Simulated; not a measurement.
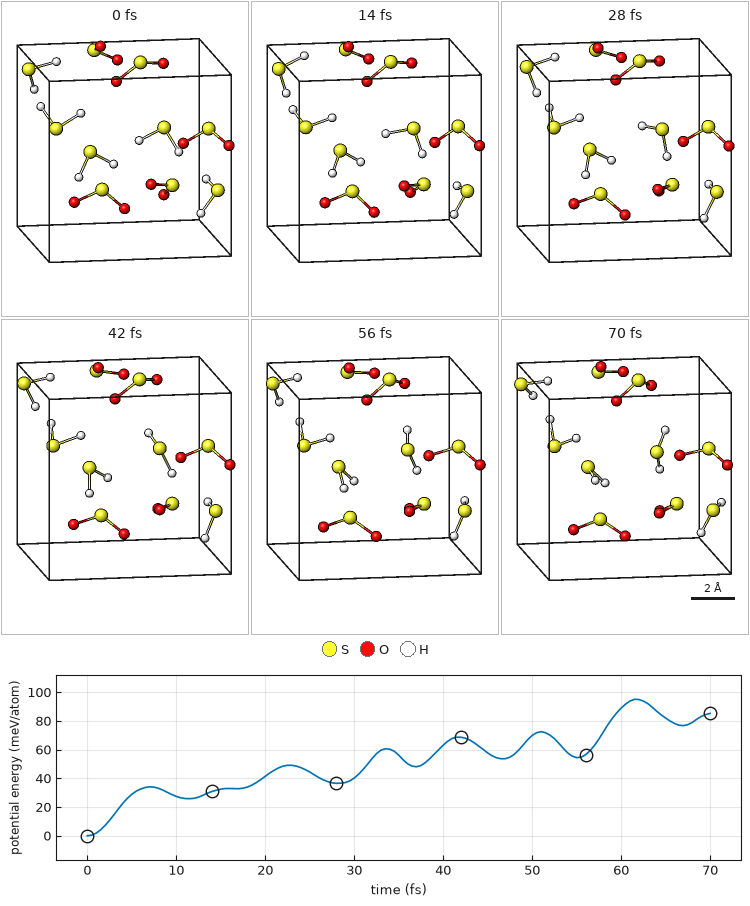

A Born-Oppenheimer molecular dynamics run of a periodic cell with 5 SO2 + 5 SH2 at 1.216 g/cm³, 70 fs long. Frames and the history of the run. The picture is a ball-and-stick view of the simulation cell, seen slightly off an axis. Atoms that leave the cell re-enter on the other side.

Level of theory: DFT PBE-D3(BJ), scalar-relativistic, plane waves, PAW. Run with plane-wave cutoff 420 eV; k-point mesh 1 × 1 × 1; Fermi-Dirac smearing 0.05 eV; Langevin thermostat (NVT); set temperature 1000 K; time step 0.5 fs; H given the mass 2.014 u; friction 0.02 per fs.

The input:
```yaml
crystal:
  lattice:
    - [8.75034, 0.0, 0.0]
    - [0.0, 8.75034, 0.0]
    - [0.0, 0.0, 8.75034]
  atoms:
    - { symbol: S, position: [0.07390845, 0.40516202, 0.96912147] }
    - { symbol: O, position: [0.2348194, 0.41133446, 1.0228123] }
    - { symbol: O, position: [0.01260015, 0.54419733, 0.89853667] }
    - { symbol: S, position: [0.64373221, 0.55906246, 1.01038044] }
    - { symbol: O, position: [0.55941588, 0.69958371, 0.98328919] }
    - { symbol: O, position: [0.62069677, 0.43047261, 0.90519205] }
    - { symbol: S, position: [-0.06977558, 0.88293276, 0.69048458] }
    - { symbol: O, position: [-0.13134614, 0.75462774, 0.60170481] }
    - { symbol: O, position: [0.05337432, 0.97313995, 0.61838277] }
    - { symbol: S, position: [0.90778448, 0.30136877, 0.36985033] }
    - { symbol: O, position: [0.89830848, 0.42665794, 0.25842303] }
    - { symbol: O, position: [0.91660355, 0.14683431, 0.30731895] }
    - { symbol: S, position: [0.05593367, 0.83853741, 0.20470869] }
    - { symbol: O, position: [-0.08826578, 0.81696472, 0.12418383] }
    - { symbol: O, position: [0.15184233, 0.70481105, 0.23355734] }
    - { symbol: S, position: [0.64964119, 0.09496279, 0.66186932] }
    - { symbol: H, position: [0.65567785, 0.22937632, 0.74367277] }
    - { symbol: H, position: [0.55565881, 0.02664772, 0.76777822] }
    - { symbol: S, position: [0.2405613, 0.35461783, 0.44264137] }
    - { symbol: H, position: [0.21651899, 0.4872602, 0.36570491] }
    - { symbol: H, position: [0.29208926, 0.28280691, 0.31526229] }
    - { symbol: S, position: [0.43925823, 0.72515272, 0.60401396] }
    - { symbol: H, position: [0.49958486, 0.79527075, 0.47875503] }
    - { symbol: H, position: [0.45986091, 0.58411394, 0.54144392] }
    - { symbol: S, position: [0.30218008, 0.0048538, 0.92361227] }
    - { symbol: H, position: [0.33073261, 0.15255142, 0.96627171] }
    - { symbol: H, position: [0.22440852, 0.04929478, 0.79580468] }
    - { symbol: S, position: [0.53193084, 1.00394254, 0.26638937] }
    - { symbol: H, position: [0.53238336, 0.91079633, 0.14228786] }
    - { symbol: H, position: [0.38581521, 0.96563212, 0.30023258] }
basis:
  ecutwfc: 420.0
kpoints:
  mp_grid: { grid: [1, 1, 1] }
hamiltonian:
  xc: pbe
  dispersion: d3bj
scf:
  occupations: { method: fermi_dirac, width: 0.05 }
  lower_state_search: "off"
md:
  timestep: 0.5
  n_steps: 140
  ensemble: nvt_langevin
  temperature: 1000.0
  initial_velocities: maxwell_boltzmann
  seed: 221576
  friction: 0.02
  masses: [{ species: H, mass: 2.014 }]
```

Launched with:
```bash
dft run input.yaml --threads 1 --pin off --max-ram 3072MiB --backend cpu --events-out ev --progress --plain --runs-dir out
```

Question: What happens in this trajectory?

Answer: Over the second half the temperature averages 798 K (spread ±85 K). The potential energy is still drifting at the end, so the run hasn't reached equilibrium. The potential energy in the second half lies on average 68.9 meV per atom above the first frame. Root-mean-square distances from the starting positions over the second half, with the common drift of all atoms taken out: H 0.86 Å, O 0.43 Å, S 0.30 Å. The heavy atoms stay within a fraction of a molecule's size of their starting places, while the hydrogen atoms travel further, as molecules turn; so short a run doesn't tell a liquid from a solid.

Limits of the set-up: masses were changed (H 2.014 u), which shifts the vibrations.

Cost: 8 min on 1 thread of Arm Neoverse V2, with other jobs on the host, peak memory 0.56 GiB.
